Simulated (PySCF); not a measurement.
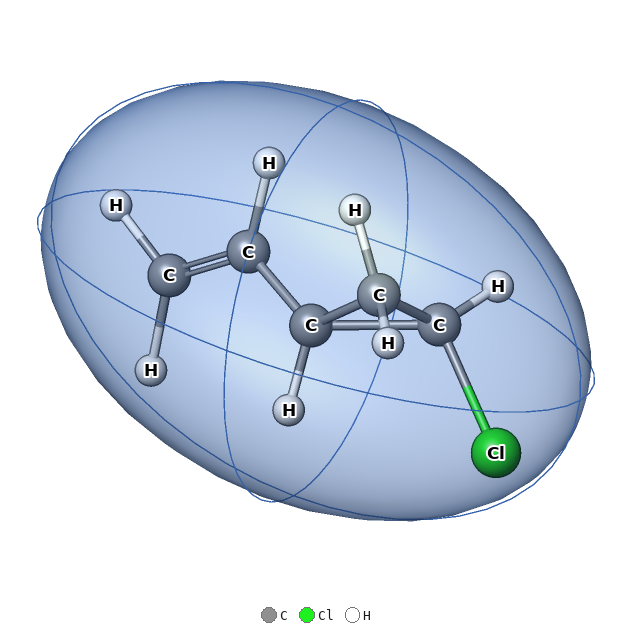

The ellipsoid shows the static dipole polarisability: its half-axes are proportional to the principal values. Geometry: a distorted geometry made from a computed GFN2-xTB structure, not a minimum. Method: CAM-B3LYP/def2-SVPD (PySCF 2.14.0).

How large and how anisotropic is the polarisability?

Principal values 57.9, 77.1, 113.3 bohr³; mean 82.8 bohr³ (12.27 Å³); anisotropy 48.7 bohr³, so the longest axis is 1.96 times the shortest.

Time and hardware: the TDDFT CAM-B3LYP/def2-SVPD run behind this (13 atoms in its input) took 36 s on one thread of Arm Neoverse N1, with a peak memory of 0.79 GiB. The host was shared with other jobs, which can slow a run.
